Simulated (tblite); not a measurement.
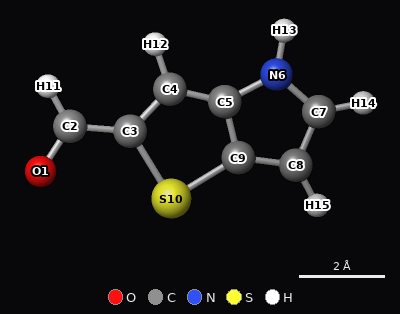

C$_{7}$H$_{5}$NOS, before the relaxation. The picture is a ball-and-stick view, seen face on.

The calculation used GFN2-xTB geometry optimisation, gas phase in tblite 0.8.0.

```xyz
15

O     3.2247   -2.5052    0.4599
C     2.6073   -1.5979    1.0955
C     1.4694   -0.9948    0.4586
C     0.6632   -0.0101    0.9347
C    -0.3679    0.4282    0.1999
N    -1.3855    1.3523    0.2730
C    -2.1264    1.3455   -0.8413
C    -1.6168    0.4021   -1.7011
C    -0.5399   -0.1413   -1.0336
S     0.7826   -1.4139   -1.2451
H     2.9592   -1.3267    2.0890
H     0.8682    0.4000    1.9656
H    -1.5979    2.0046    1.0802
H    -2.9829    1.9491   -1.0684
H    -1.9619    0.1160   -2.6890
```

### What does the optimiser find from here?

Over 32 geometry steps the energy falls by 21.9 kcal/mol. The largest move after the best rigid fit is that of H11, 0.18 Å. Largest moves by element: H 0.18 Å, C 0.16 Å, S 0.10 Å, O 0.08 Å, N 0.03 Å. Some distances before and after: C9–S10 1.847 → 1.719 Å, C3–S10 1.884 → 1.757 Å, O1–C2 1.268 → 1.208 Å, C4–C5 1.340 → 1.396 Å. Among the angles between lasting bonds that change: C3–C2–H11 123.8° → 112.7°, C3–C4–C5 120.1° → 111.0°, O1–C2–C3 117.6° → 126.1°.

History of the run:

```json
{"step": "0", "E − E(0), kcal/mol": "0.00"}
{"step": "1", "E − E(0), kcal/mol": "-11.81"}
{"step": "2", "E − E(0), kcal/mol": "-15.91"}
{"step": "3", "E − E(0), kcal/mol": "-17.76"}
{"step": "4", "E − E(0), kcal/mol": "-19.29"}
{"step": "5", "E − E(0), kcal/mol": "-20.47"}
{"step": "6", "E − E(0), kcal/mol": "-20.92"}
{"step": "7", "E − E(0), kcal/mol": "-21.22"}
{"step": "8", "E − E(0), kcal/mol": "-21.45"}
{"step": "9", "E − E(0), kcal/mol": "-21.62"}
{"step": "10", "E − E(0), kcal/mol": "-21.69"}
{"step": "11", "E − E(0), kcal/mol": "-21.74"}
{"step": "12", "E − E(0), kcal/mol": "-21.78"}
{"step": "13", "E − E(0), kcal/mol": "-21.81"}
{"step": "15", "E − E(0), kcal/mol": "-21.84"}
{"step": "16", "E − E(0), kcal/mol": "-21.85"}
{"step": "17", "E − E(0), kcal/mol": "-21.86"}
{"step": "18", "E − E(0), kcal/mol": "-21.87"}
{"step": "19", "E − E(0), kcal/mol": "-21.87"}
{"step": "20", "E − E(0), kcal/mol": "-21.87"}
{"step": "22", "E − E(0), kcal/mol": "-21.88"}
{"step": "23", "E − E(0), kcal/mol": "-21.89"}
{"step": "24", "E − E(0), kcal/mol": "-21.89"}
{"step": "25", "E − E(0), kcal/mol": "-21.89"}
{"step": "26", "E − E(0), kcal/mol": "-21.90"}
{"step": "27", "E − E(0), kcal/mol": "-21.90"}
{"step": "29", "E − E(0), kcal/mol": "-21.90"}
{"step": "30", "E − E(0), kcal/mol": "-21.90"}
{"step": "31", "E − E(0), kcal/mol": "-21.90"}
{"step": "32", "E − E(0), kcal/mol": "-21.90"}
```

The structure at the end:

```xyz
15

O     3.1782   -2.5039    0.3961
C     2.5505   -1.6360    0.9556
C     1.3995   -0.9518    0.4319
C     0.6709    0.0406    1.0561
C    -0.3808    0.4732    0.2470
N    -1.4001    1.3777    0.2912
C    -2.0987    1.2956   -0.8776
C    -1.5497    0.3419   -1.6979
C    -0.4557   -0.1881   -0.9930
S     0.7896   -1.3611   -1.1639
H     2.8334   -1.2851    1.9705
H     0.9042    0.4140    2.0369
H    -1.6060    2.0018    1.0523
H    -2.9490    1.9250   -1.0538
H    -1.8909    0.0642   -2.6737
```

After the run, drawn alike:

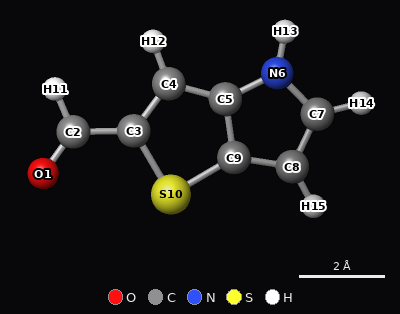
